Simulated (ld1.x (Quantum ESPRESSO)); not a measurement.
Pseudopotential generation for Co

Cobalt (Co, Z = 27), core [Ar], reference valence 3d7 4s2 4p0, valence charge 9. Level asked for: TM potential, PBE, scalar-relativistic, made with ld1.x (Quantum ESPRESSO) 7.5.

### Input
```
 &input
   title='Co', zed=27., rel=1, dft='PBE', iswitch=3,
   config='[Ar] 3d7 4s2 4p0',
   nld=3, rlderiv=2.90, eminld=-3.0, emaxld=5.0, deld=0.02
 /
 &inputp
   pseudotype=2, tm=.true., lloc=0,
   nlcc=.false.,
   file_pseudopw='Co.UPF', file_wfcaegen='ae.wfc', file_wfcncgen='nc.wfc', file_beta='beta', file_chi='chi'
 /
3
4P  2  1   0.00   0.00  2.65  2.65  0.0
3D  3  2   7.00   0.00  1.10  1.10  0.0
4S  1  0   2.00   0.00  1.65  1.65  0.0
 &test
   configts(1)='3d7 4s2 4p0'
 /
```

Hardware: 1 CPU thread, shared host.

Launched with:
```bash
ld1.x < Co.in > Co.out
```

### Log
```
     Program LD1 v.7.5
     --------------------------- All-electron run ----------------------------

     Co
     scalar relativistic calculation

     atomic number is 27.00
     dft =PBE   lsd =0 sic =0 latt =0  beta=0.20 tr2=1.0E-14
     Exchange-correlation= PBE
                           (   1   4   3   4   0   0   0)
     mesh =1193 r(mesh) =  99.89935 a.u. xmin = -7.00 dx = 0.01250
     1 Ry =  13.60569312 eV, c = 137.03599908

     n l     nl                  e(Ry)          e(Ha)          e(eV)
     1 0     1S 1( 2.00)      -558.0826      -279.0413     -7593.1006
     2 0     2S 1( 2.00)       -66.0755       -33.0378      -899.0036
     2 1     2P 1( 6.00)       -56.5897       -28.2948      -769.9416
     3 0     3S 1( 2.00)        -7.5266        -3.7633      -102.4044
     3 1     3P 1( 6.00)        -4.8242        -2.4121       -65.6364
     3 2     3D 1( 7.00)        -0.6030        -0.3015        -8.2040
     4 0     4S 1( 2.00)        -0.4020        -0.2010        -5.4697
     4 1     4P 1( 0.00)        -0.0938        -0.0469        -1.2766

     final scf error:  8.6E-15 reached in  32 iterations

     Etot =   -2786.294851 Ry,   -1393.147426 Ha,  -37909.472698 eV

     Ekin =    2822.267919 Ry,    1411.133959 Ha,   38398.911213 eV
     Encl =   -6674.713191 Ry,   -3337.356595 Ha,  -90814.099355 eV
     Eh   =    1184.776043 Ry,     592.388022 Ha,   16119.699266 eV
     Exc  =    -118.625623 Ry,     -59.312811 Ha,   -1613.983821 eV

     normalization and overlap integrals

     s(1S/1S) =  1.000000  <r> =   0.0562  <r2> =    0.0042  r(max) =   0.0366
     s(2S/2S) =  1.000000  <r> =   0.2555  <r2> =    0.0770  r(max) =   0.2131
     s(2P/2P) =  1.000000  <r> =   0.2250  <r2> =    0.0622  r(max) =   0.1723
     s(3S/3S) =  1.000000  <r> =   0.7736  <r2> =    0.6913  r(max) =   0.6648
     s(3P/3P) =  1.000000  <r> =   0.8160  <r2> =    0.7864  r(max) =   0.6816
     s(3D/3D) =  1.000000  <r> =   1.0711  <r2> =    1.5569  r(max) =   0.6648
     s(4S/4S) =  1.000000  <r> =   2.8937  <r2> =    9.7888  r(max) =   2.3202
     s(4P/4P) =  1.000000  <r> =   4.4224  <r2> =   23.7598  r(max) =   3.2517

     ------------------------ End of All-electron run ------------------------

     --------------------- Generating NC pseudopotential ---------------------

      Generating local pot.: lloc=0, matching radius rcloc =   1.6500

      Wfc   4P  rcut= 2.662  Using Troullier-Martins method

      Wfc   3D  rcut= 1.110  Using Troullier-Martins method

     ------------------- End of pseudopotential generation -------------------

     --------------------------- All-electron run ----------------------------

     Co
     scalar relativistic calculation

     atomic number is 27.00
     dft =PBE   lsd =0 sic =0 latt =0  beta=0.20 tr2=1.0E-14
     Exchange-correlation= PBE
                           (   1   4   3   4   0   0   0)
     mesh =1193 r(mesh) =  99.89935 a.u. xmin = -7.00 dx = 0.01250
     1 Ry =  13.60569312 eV, c = 137.03599908

     n l     nl                  e(Ry)          e(Ha)          e(eV)
     1 0     1S 1( 2.00)      -558.0826      -279.0413     -7593.1006
     2 0     2S 1( 2.00)       -66.0755       -33.0378      -899.0036
     2 1     2P 1( 6.00)       -56.5897       -28.2948      -769.9416
     3 0     3S 1( 2.00)        -7.5266        -3.7633      -102.4044
     3 1     3P 1( 6.00)        -4.8242        -2.4121       -65.6364
     3 2     3D 1( 7.00)        -0.6030        -0.3015        -8.2040
     4 0     4S 1( 2.00)        -0.4020        -0.2010        -5.4697
     4 1     4P 1( 0.00)        -0.0938        -0.0469        -1.2766

     final scf error:  8.6E-15 reached in  32 iterations

     Etot =   -2786.294851 Ry,   -1393.147426 Ha,  -37909.472698 eV

     Ekin =    2822.267919 Ry,    1411.133959 Ha,   38398.911213 eV
     Encl =   -6674.713191 Ry,   -3337.356595 Ha,  -90814.099355 eV
     Eh   =    1184.776043 Ry,     592.388022 Ha,   16119.699266 eV
     Exc  =    -118.625623 Ry,     -59.312811 Ha,   -1613.983821 eV

     normalization and overlap integrals

     s(1S/1S) =  1.000000  <r> =   0.0562  <r2> =    0.0042  r(max) =   0.0366
     s(2S/2S) =  1.000000  <r> =   0.2555  <r2> =    0.0770  r(max) =   0.2131
     s(2P/2P) =  1.000000  <r> =   0.2250  <r2> =    0.0622  r(max) =   0.1723
     s(3S/3S) =  1.000000  <r> =   0.7736  <r2> =    0.6913  r(max) =   0.6648
     s(3P/3P) =  1.000000  <r> =   0.8160  <r2> =    0.7864  r(max) =   0.6816
     s(3D/3D) =  1.000000  <r> =   1.0711  <r2> =    1.5569  r(max) =   0.6648
     s(4S/4S) =  1.000000  <r> =   2.8937  <r2> =    9.7888  r(max) =   2.3202
     s(4P/4P) =  1.000000  <r> =   4.4224  <r2> =   23.7598  r(max) =   3.2517

     ------------------------ End of All-electron run ------------------------

     Computing logarithmic derivative in   2.88762

 %%%%%%%%%%%%%%%%%%%%%%%%%%%%%%%%%%%%%%%%%%%%%%%%%%%%%%%%%%%%%%%%%%%%%%%%%%%%%%
     Error in routine run_pseudo (1):
     Errors in PS-KS equation
 %%%%%%%%%%%%%%%%%%%%%%%%%%%%%%%%%%%%%%%%%%%%%%%%%%%%%%%%%%%%%%%%%%%%%%%%%%%%%%

     stopping ...
```

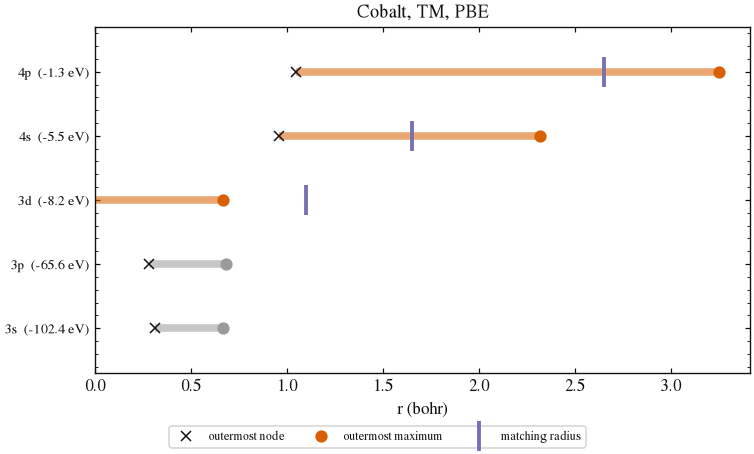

**Figure 1.** Outer shells of the all-electron reference atom: each bar runs from the outermost node (or the nucleus) to the outermost maximum of u(r); the tick is the radius chosen for the pseudo-wave. Shells without a tick have no pseudo-wave of their own. Levels, nodes and maxima are from ld1.x, scalar-relativistic.

- Radii against the shells: 3d: 1.10 bohr, outside the maximum; 4s: 1.65 bohr, between node and maximum; 4p: 2.65 bohr, between node and maximum.

### What the run reported

- outcome: ended with an error

### What went wrong

The generator stopped with the message “run_pseudo: Errors in PS-KS equation”. In words: the pseudo-atom solver did not find the valence states with the expected number of nodes, which is the usual sign of a ghost state.

Cost: the calculation behind this lasted 0.32 s of wall time on one thread (processor not recorded).
